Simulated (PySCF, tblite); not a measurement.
# C3H11BrOSi3: geometry, infrared bands and NMR shifts

Aim: predict the infrared bands and NMR shifts of C3H11BrOSi3 (`[SiH3]C[Si@@H]1C[C@H](Br)[SiH2]O1`).

Programs: tblite 0.8.0 and PySCF 2.14.0, with density-fitted response routines of our own. Each step states its level of theory. These are calculated values for one molecule in the gas phase, unless marked as measured. Atoms are numbered from 0 throughout.

### Step 1. The starting structure

19 atoms, charge 0, multiplicity 1; geometry from: force field or distance geometry start.

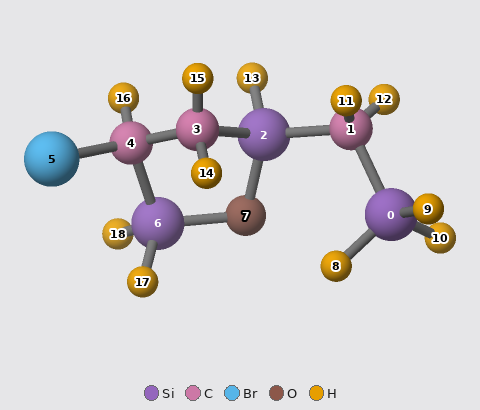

The starting geometry (silicon purple, carbon pink, bromine blue, oxygen brown, hydrogen amber), atoms numbered.

### Step 2. Geometry optimisation with GFN2-xTB

What the job is given:

```
{"job": {"kind": "relax", "xc": "GFN2-xTB", "basis": "xTB"}, "charge": 0, "multiplicity": 1}
Si     2.742700     0.511300     0.710600
C      1.915200    -0.581700    -0.549000
Si     0.141900    -0.922100    -0.188900
C     -0.890800     0.364000    -1.126000
C     -2.278700     0.005700    -0.582700
Br    -3.597800     1.334400    -1.063600
Si    -1.919500     0.006900     1.250900
O     -0.306900    -0.574700     1.436300
H      1.734100     1.356100     1.350500
H      3.654300     1.416100    -0.000100
H      3.508500    -0.219600     1.709900
H      1.979300    -0.057500    -1.520200
H      2.427600    -1.557100    -0.590200
H     -0.238700    -2.276900    -0.606900
H     -0.599400     1.390100    -0.783700
H     -0.814300     0.213000    -2.190500
H     -2.535300    -0.998700    -0.961900
H     -2.056300     1.402200     1.689400
H     -2.875700    -0.802400     2.008900
```

Launch:

```
$ OMP_NUM_THREADS=1 python probes_run.py task.json out
```

One launch serves the whole session: the jobs run in the order shown.

What it wrote:

```text
step      E/eV     max force
  0    -691.94457    2.947
  1    -692.18892    1.935
  2    -692.36209    0.901
  3    -692.42830    0.863
  4    -692.50819    0.520
  5    -692.53609    0.554
  6    -692.56589    0.425
  7    -692.58379    0.341
  8    -692.60142    0.392
  9    -692.61813    0.334
 10    -692.63399    0.337
 11    -692.64563    0.246
 12    -692.65490    0.215
 13    -692.66342    0.232
 14    -692.67247    0.242
 15    -692.68188    0.260
 16    -692.69040    0.221
 17    -692.69840    0.269
 18    -692.70622    0.291
 19    -692.71261    0.217
 20    -692.71787    0.192
 21    -692.72347    0.207
 22    -692.72989    0.326
 23    -692.73640    0.301
 24    -692.74154    0.153
 25    -692.74492    0.135
 26    -692.74793    0.196
 27    -692.75190    0.250
 28    -692.75647    0.213
 29    -692.76066    0.130
 30    -692.76390    0.135
 31    -692.76634    0.142
 32    -692.76803    0.097
 33    -692.76922    0.075
 34    -692.77020    0.080
 35    -692.77113    0.099
 36    -692.77210    0.083
 37    -692.77318    0.071
 38    -692.77449    0.105
 39    -692.77615    0.153
 40    -692.77805    0.146
 41    -692.77973    0.087
 42    -692.78104    0.085
 43    -692.78225    0.103
 44    -692.78368    0.136
 45    -692.78552    0.114
 46    -692.78775    0.111
 47    -692.79031    0.128
 48    -692.79311    0.156
 49    -692.79588    0.156
 50    -692.79802    0.100
 51    -692.79948    0.093
 52    -692.80090    0.125
 53    -692.80284    0.177
 54    -692.80510    0.195
 55    -692.80700    0.124
 56    -692.80857    0.087
 57    -692.80984    0.085
 58    -692.81173    0.134
 59    -692.81337    0.121
 60    -692.81510    0.087
 61    -692.81655    0.074
 62    -692.81813    0.098
 63    -692.81974    0.099
 64    -692.82127    0.073
 65    -692.82243    0.069
 66    -692.82330    0.086
 67    -692.82414    0.082
 68    -692.82497    0.058
 69    -692.82569    0.047
 70    -692.82621    0.050
 71    -692.82690    0.065
 72    -692.82749    0.056
 73    -692.82803    0.058
 74    -692.82854    0.047
 75    -692.82917    0.045
 76    -692.82990    0.060
 77    -692.83058    0.053
 78    -692.83110    0.057
 79    -692.83154    0.049
 80    -692.83209    0.056
 81    -692.83283    0.072
 82    -692.83364    0.069
 83    -692.83429    0.050
 84    -692.83476    0.058
 85    -692.83516    0.053
 86    -692.83566    0.068
 87    -692.83641    0.067
 88    -692.83720    0.061
 89    -692.83762    0.051
 90    -692.83795    0.035
 91    -692.83824    0.044
 92    -692.83867    0.057
 93    -692.83918    0.052
 94    -692.83966    0.048
 95    -692.84007    0.056
 96    -692.84048    0.054
 97    -692.84098    0.069
 98    -692.84172    0.077
 99    -692.84258    0.059
100    -692.84356    0.062
101    -692.84400    0.059
102    -692.84499    0.051
103    -692.84577    0.064
104    -692.84664    0.079
105    -692.84723    0.082
106    -692.84799    0.071
107    -692.84877    0.061
108    -692.84963    0.059
109    -692.85028    0.065
110    -692.85115    0.069
111    -692.85167    0.068
112    -692.85201    0.034
113    -692.85227    0.034
114    -692.85255    0.041
115    -692.85284    0.066
116    -692.85308    0.048
117    -692.85331    0.040
118    -692.85357    0.037
119    -692.85376    0.034
120    -692.85397    0.036
121    -692.85412    0.028
122    -692.85423    0.021
123    -692.85435    0.025
124    -692.85450    0.038
125    -692.85466    0.052
126    -692.85478    0.045
127    -692.85487    0.027
128    -692.85493    0.017
129    -692.85500    0.021
130    -692.85513    0.031
131    -692.85533    0.049
132    -692.85560    0.054
133    -692.85590    0.040
134    -692.85620    0.036
135    -692.85649    0.040
136    -692.85685    0.061
137    -692.85733    0.074
138    -692.85785    0.108
139    -692.85856    0.072
140    -692.85947    0.068
141    -692.85988    0.059
142    -692.86044    0.039
143    -692.86085    0.045
144    -692.86116    0.041
145    -692.86139    0.034
146    -692.86158    0.036
147    -692.86178    0.029
148    -692.86196    0.025
149    -692.86222    0.027
150    -692.86239    0.029
151    -692.86257    0.024
152    -692.86264    0.017
153    -692.86268    0.013
154    -692.86272    0.013
155    -692.86277    0.017
156    -692.86282    0.018
157    -692.86287    0.019
158    -692.86293    0.020
159    -692.86300    0.017
160    -692.86305    0.012
161    -692.86309    0.015
162    -692.86314    0.018
163    -692.86319    0.019
164    -692.86324    0.015
165    -692.86330    0.017
166    -692.86338    0.021
167    -692.86348    0.026
168    -692.86358    0.026
169    -692.86367    0.026
170    -692.86375    0.021
171    -692.86385    0.024
172    -692.86395    0.022
173    -692.86403    0.021
174    -692.86408    0.022
175    -692.86413    0.015
176    -692.86417    0.016
177    -692.86420    0.012
178    -692.86423    0.010
```

Step by step: (not every step is listed)

```
step  energy from step 0 (eV)  largest force (eV/Å)
   0                   0.0000                2.9469
   1                  -0.2444                1.9346
   2                  -0.4175                0.9013
   3                  -0.4837                0.8634
   4                  -0.5636                0.5199
   5                  -0.5915                0.5542
   6                  -0.6213                0.4251
   7                  -0.6392                0.3414
   8                  -0.6568                0.3917
  24                  -0.7970                0.1532
  40                  -0.8335                0.1462
  56                  -0.8640                0.0870
  72                  -0.8829                0.0558
  88                  -0.8926                0.0606
 104                  -0.9021                0.0785
 120                  -0.9094                0.0356
 136                  -0.9123                0.0612
 152                  -0.9181                0.0165
 168                  -0.9190                0.0261
 173                  -0.9195                0.0211
 174                  -0.9195                0.0217
 175                  -0.9196                0.0146
 176                  -0.9196                0.0159
 177                  -0.9196                0.0121
 178                  -0.9197                0.0103
```

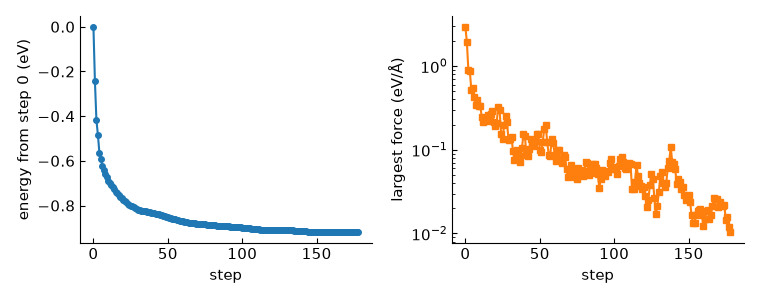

Energy and largest force along the relaxation.

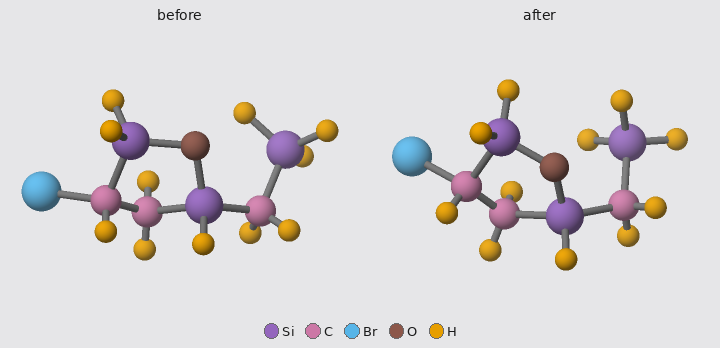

Before and after, at one scale.

Close pairs (by a distance rule), those that changed most:

```
  bond  before (Å)  after (Å)  change (Å)
Si6–O7       1.724      1.630      -0.094
Si2–O7       1.721      1.651      -0.071
C4–Si6       1.868      1.917      +0.048
C1–Si2       1.841      1.886      +0.045
Si0–C1       1.862      1.906      +0.044
C4–Br5       1.933      1.975      +0.042
C3–H14       1.120      1.093      -0.028
C1–H11       1.105      1.088      -0.017
```

The next job starts from the end point, and lists it.

### Step 3. Infrared spectrum with GFN2-xTB

What the job is given:

```
{"job": {"kind": "ir", "xc": "GFN2-xTB", "basis": "xTB"}, "charge": 0, "multiplicity": 1}
Si     2.412226     0.905591     0.589185
C      2.009744    -0.636753    -0.454925
Si     0.188858    -1.124505    -0.525066
C     -0.959888     0.235111    -1.227031
C     -2.213352     0.195375    -0.369180
Br    -3.202418     1.904379    -0.427869
Si    -1.713349    -0.287737     1.416815
O     -0.414233    -1.184808     1.010320
H      1.794372     2.093774    -0.010831
H      3.867885     1.086657     0.593883
H      1.939280     0.735230     1.962697
H      2.370966    -0.496282    -1.471996
H      2.565890    -1.481159    -0.051440
H     -0.091312    -2.444512    -1.096238
H     -0.467536     1.203393    -1.110139
H     -1.198799     0.131144    -2.286252
H     -2.924074    -0.525832    -0.777489
H     -1.283577     0.868814     2.190488
H     -2.690484    -1.168631     2.037607
```

What it wrote:

```text
mode    cm-1     km/mol
  1      27.8      0.24
  2      36.6      0.34
  3      80.5      2.54
  4     116.1      2.68
  5     138.9      0.92
  6     145.3      3.82
  7     177.4      1.44
  8     217.7      2.08
  9     280.6     13.58
 10     326.9      2.56
 11     341.5     10.97
 12     487.2     23.74
 13     495.1     37.39
 14     524.4     39.94
 15     555.2     15.99
 16     576.8     56.16
 17     590.5     38.15
 18     626.8     61.99
 19     640.3     24.73
 20     683.7     19.80
 21     696.8    109.61
 22     740.5    137.21
 23     758.4    203.21
 24     769.5     97.37
 25     779.3    266.49
 26     784.5    113.96
 27     789.1     62.66
 28     796.1    442.10
 29     803.7    413.12
 30     848.7     63.35
 31     928.2    380.53
 32    1015.9     20.94
 33    1044.0     58.54
 34    1077.2     24.42
 35    1138.0    105.09
 36    1162.6      5.85
 37    1229.2     43.21
 38    1264.8     39.06
 39    1453.0      0.36
 40    1480.0      3.02
 41    2227.6    326.57
 42    2239.3    369.78
 43    2247.8    312.66
 44    2272.5    240.05
 45    2327.2    331.64
 46    2345.3    181.72
 47    2944.0     10.76
 48    2961.8     40.74
 49    2982.5      6.88
 50    2991.5     43.86
 51    3001.1     13.87
```

The strongest bands and the atoms that carry them (share of the mass-weighted mode):

| cm⁻¹ | km/mol | atoms |
| --- | --- | --- |
| 779 | 266.5 | H8 31 %, H10 14 %, H9 13 %, H18 10 % |
| 796 | 442.1 | H9 26 %, H10 22 %, Si0 12 % |
| 804 | 413.1 | H9 30 %, H8 25 % |
| 928 | 380.5 | O7 71 %, Si6 13 % |
| 2228 | 326.6 | H8 88 % |
| 2239 | 369.8 | H9 87 % |
| 2248 | 312.7 | H13 93 % |
| 2327 | 331.6 | H17 83 %, H18 12 % |

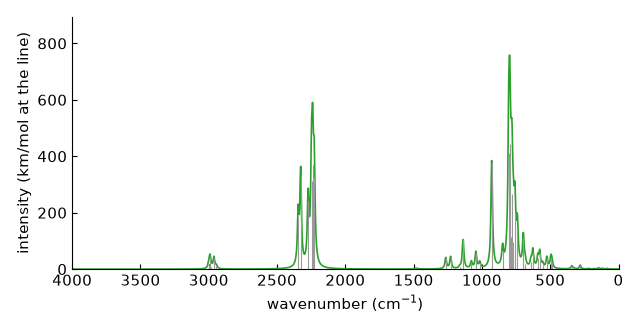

The infrared spectrum from these modes, unscaled. Lines are broadened to a width of 14 cm⁻¹ (Lorentzian).

### Step 4. Shielding tensors: PBE0/pcSseg-1

The job, as its differences from that of step 3:

```diff
@@ -1,2 +1,2 @@
-{"job": {"kind": "ir", "xc": "GFN2-xTB", "basis": "xTB"}, "charge": 0, "multiplicity": 1}
+{"job": {"kind": "nmr", "xc": "PBE0", "basis": "pcSseg-1"}, "charge": 0, "multiplicity": 1}
 Si     2.412226     0.905591     0.589185
```

Level: GIAO PBE0/pcSseg-1 NMR shielding, non-relativistic, gas phase.

What it wrote:

```text
coarse grid: 74480 points
cycle   1  E = -3637.5298469288  dE = -4.651e-01  |g| = 1.068e+00  |ddm| = 4.101e+00
cycle   2  E = -3637.3103573339  dE =  2.195e-01  |g| = 1.388e+00  |ddm| = 1.929e+00
cycle   3  E = -3637.6537048565  dE = -3.433e-01  |g| = 2.977e-01  |ddm| = 1.574e+00
cycle   4  E = -3637.6684154593  dE = -1.471e-02  |g| = 7.130e-02  |ddm| = 2.682e-01
cycle   5  E = -3637.6694037385  dE = -9.883e-04  |g| = 2.318e-02  |ddm| = 7.587e-02
cycle   6  E = -3637.6695403626  dE = -1.366e-04  |g| = 4.945e-03  |ddm| = 2.691e-02
cycle   7  E = -3637.6695459534  dE = -5.591e-06  |g| = 2.349e-03  |ddm| = 7.569e-03
final grid: 152776 points
cycle   8  E = -3637.6696218049  dE =  1.817e-06  |g| = 3.629e-03  |ddm| = 6.267e-03
cycle   9  E = -3637.6696165190  dE =  5.286e-06  |g| = 5.813e-03  |ddm| = 8.761e-03
cycle  10  E = -3637.6696250725  dE = -8.553e-06  |g| = 2.467e-04  |ddm| = 5.489e-03
cycle  11  E = -3637.6696250883  dE = -1.576e-08  |g| = 2.680e-05  |ddm| = 2.368e-04
cycle  12  E = -3637.6696250884  dE = -1.219e-10  |g| = 9.784e-06  |ddm| = 2.956e-05
converged SCF energy = -3637.6696250884

GIAO shielding tensors (ppm)
atom      isotropic    diamagn.    paramagn.     s11        s22        s33       span
  0 Si     427.687     879.773    -452.086    408.129    411.205    463.726     55.597
  1 C      192.277     258.936     -66.659    182.503    193.918    200.412     17.909
  2 Si     336.900     881.166    -544.266    286.336    349.883    374.481     88.145
  3 C      161.381     256.760     -95.380    135.295    162.360    186.487     51.191
  4 C      143.541     253.032    -109.492    103.394    145.532    181.696     78.301
  5 Br    2252.396    3122.017    -869.622   1623.487   2128.512   3005.188   1381.701
  6 Si     358.206     880.208    -522.002    334.367    339.880    400.371     66.003
  7 O      273.219     401.414    -128.195    205.235    289.219    325.202    119.967
  8 H       27.697      29.935      -2.238     23.609     27.672     31.811      8.201
  9 H       27.617      28.310      -0.693     23.708     25.104     34.040     10.332
 10 H       27.643      29.637      -1.994     23.730     27.287     31.911      8.181
 11 H       32.051      31.261       0.790     27.428     28.726     39.998     12.570
 12 H       31.324      30.309       1.015     26.248     28.216     39.507     13.260
 13 H       26.392      29.668      -3.277     22.737     23.918     32.521      9.784
 14 H       30.266      34.046      -3.780     24.733     30.856     35.210     10.477
 15 H       29.850      31.981      -2.130     25.006     28.723     35.823     10.817
 16 H       28.016      30.531      -2.515     21.431     28.537     34.079     12.648
 17 H       26.837      29.689      -2.852     23.275     26.082     31.153      7.878
 18 H       26.699      28.752      -2.053     22.739     24.526     32.833     10.095
```

Wall time 1.7 min (1 thread of Arm Neoverse N1, shared host); peak memory 1.1 GiB.

Shifts follow as δ = σ(reference) − σ, with reference shieldings (ppm) from runs at the same level and on the same kind of geometry: 1H TMS 31.72, 13C TMS 186.9, 29Si TMS 349.2, 17O H2O 336.1, 79Br HBr 2622. The references are single molecules in the gas phase, so shifts against H2O, NH3, PH3, H3PO4 or CFCl3 are not on the usual liquid scales and can be off by tens of ppm. Atoms listed in one row are averaged.

| atoms | environment | σ (ppm) | δ (ppm) | δ scaled to CDCl3 |
| --- | --- | --- | --- | --- |
| C4 | sp3 CH bonded to Br and Si | 143.5 | 43.4 | 25.6 |
| C3 | sp3 CH2 bonded to Si | 161.4 | 25.5 | 23.0 |
| C1 | sp3 CH2 bonded to 2 Si | 192.3 | -5.4 | -7.1 |
| H13 | hydrogen on a silicon bonded to 2 C, O, in a 5-membered ring | 26.39 | 5.33 | – |
| H18 | hydrogen on a silicon bonded to C, O, in a 5-membered ring | 26.70 | 5.02 | – |
| H17 | hydrogen on a silicon bonded to C, O, in a 5-membered ring | 26.84 | 4.88 | – |
| H8, H9, H10 | hydrogen on a silicon bonded to C | 27.65 | 4.06 | – |
| H16 | hydrogen on an sp3 CH bonded to Br and Si | 28.02 | 3.70 | 3.59 |
| H15 | hydrogen on an sp3 CH2 bonded to Si | 29.85 | 1.87 | 1.87 |
| H14 | hydrogen on an sp3 CH2 bonded to Si | 30.27 | 1.45 | 1.47 |
| H12 | hydrogen on an sp3 CH2 bonded to 2 Si | 31.32 | 0.39 | 0.48 |
| H11 | hydrogen on an sp3 CH2 bonded to 2 Si | 32.05 | -0.33 | -0.21 |
| Si2 | silicon bonded to 2 C, O, H, in a 5-membered ring | 336.9 | 12.3 | – |
| Si6 | silicon bonded to C, O, 2 H, in a 5-membered ring | 358.2 | -9.0 | – |
| Si0 | silicon bonded to C, 3 H | 427.7 | -78.5 | – |
| Br5 | bromine bonded to C | 2252 | 370 | – |
| O7 | oxygen bonded to 2 Si, in a 5-membered ring | 273.2 | 62.9 | – |

The scaled column applies a straight-line fit of computed shieldings to shifts measured in CDCl3, with any fitted terms for Cl, Br or S neighbours (root-mean-square error 0.16 ppm for H, 1.9 ppm for C).

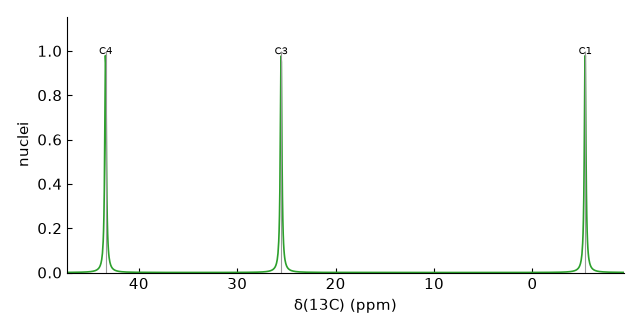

13C lines at the computed shifts, without couplings. Lines are broadened to a width of 0.19 ppm (Lorentzian).

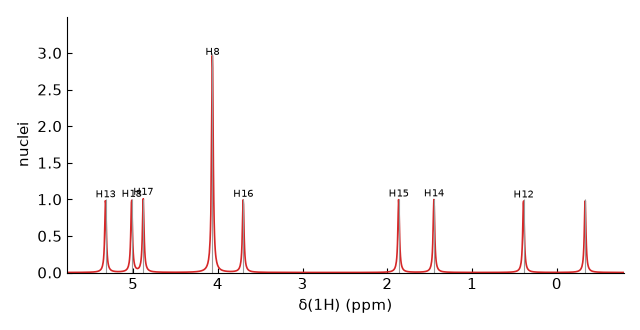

1H lines at the computed shifts, without couplings. Lines are broadened to a width of 0.02 ppm (Lorentzian).

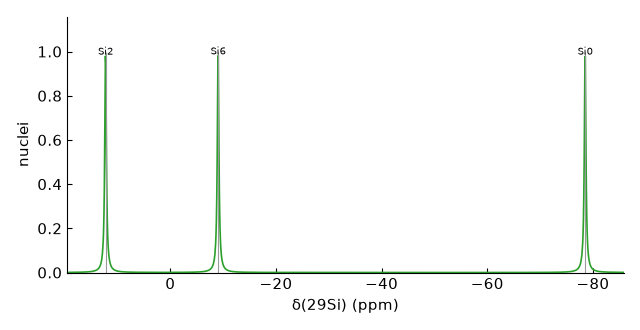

29Si lines at the computed shifts, without couplings. Lines are broadened to a width of 0.36 ppm (Lorentzian).

Charges from the same density, by scheme (e):

| atoms | Mulliken | IAO | Hirshfeld | ESP fit |
| --- | --- | --- | --- | --- |
| Si0 | 0.47 | 0.61 | 0.32 | 0.46 |
| C1 | -0.87 | -0.85 | -0.25 | -0.64 |
| Si2 | 1.05 | 1.13 | 0.43 | 0.59 |
| C3 | -0.49 | -0.56 | -0.17 | -0.13 |
| C4 | -0.53 | -0.42 | -0.10 | -0.55 |
| Br5 | -0.16 | -0.09 | -0.07 | -0.10 |
| Si6 | 0.91 | 1.01 | 0.40 | 0.59 |
| O7 | -0.75 | -0.89 | -0.31 | -0.45 |

ESP fit charges:

Si0 0.46; C1 -0.64; Si2 0.59; C3 -0.13; C4 -0.55; Br5 -0.10; Si6 0.59; O7 -0.45; H8 -0.10; H9 -0.11; H10 -0.09; H11 0.16; H12 0.20; H13 -0.12; H14 0.11; H15 0.08; H16 0.26; H17 -0.08; H18 -0.08

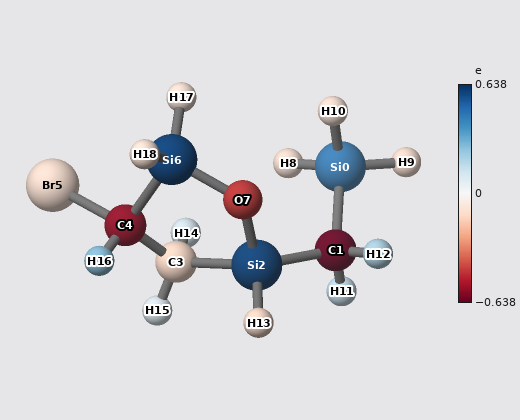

ESP fit charges, as colours on the atoms.

Mayer bond orders: Si0–C1 0.90, C1–Si2 0.92, Si2–C3 0.88, C3–C4 0.99, C4–Br5 0.98, C4–Si6 0.80, Si6–O7 0.95, O7–Si2 0.88.

Ring of atoms Si2, C3, C4, Si6, O7: NICS(0) -4.8, NICS(1) -3.0, NICS(1)zz -1.5 ppm (means of both faces).

### Step 5. What came out

```
                                                              quantity                                                      value
                             strongest single infrared mode (GFN2-xTB)                                       796 cm⁻¹, 442 km/mol
                                          zero-point energy (GFN2-xTB)                                              78.9 kcal/mol
                                13C shifts against TMS (PBE0/pcSseg-1)                                       43.4, 25.5, -5.4 ppm
1H shifts against TMS (PBE0/pcSseg-1, means over atoms taken as alike)  5.33, 5.02, 4.88, 4.06, 3.70, 1.87, 1.45, 0.39, -0.33 ppm
                               29Si shifts against TMS (PBE0/pcSseg-1)                                      12.3, -9.0, -78.5 ppm
                               79Br shifts against HBr (PBE0/pcSseg-1)                                                    370 ppm
                                17O shifts against H2O (PBE0/pcSseg-1)                                                   62.9 ppm
```

In words: Relaxing lowered the energy by 0.920 eV in 178 steps; the close pair that moved most is Si6–O7, from 1.724 to 1.630 Å. No mode is imaginary among the 51: a minimum at this level. The strongest single mode, at 796 cm⁻¹, is spread over many atoms; the largest shares are those of H9, H10. Unscaled tight-binding wavenumbers are off by several per cent, some by more. Its intensities can rank the bands wrongly. C4 stands next to heavy halogen, whose spin-orbit shielding this run leaves out, so the computed shift lies too far downfield, most of all for carbon beside Br or I. At PBE0/pcSseg-1: Shielding is most anisotropic at Br5 (span 1382 ppm, paramagnetic term -870 ppm). Spin-orbit coupling is left out, which matters for shieldings and couplings at and beside the heavy atoms.
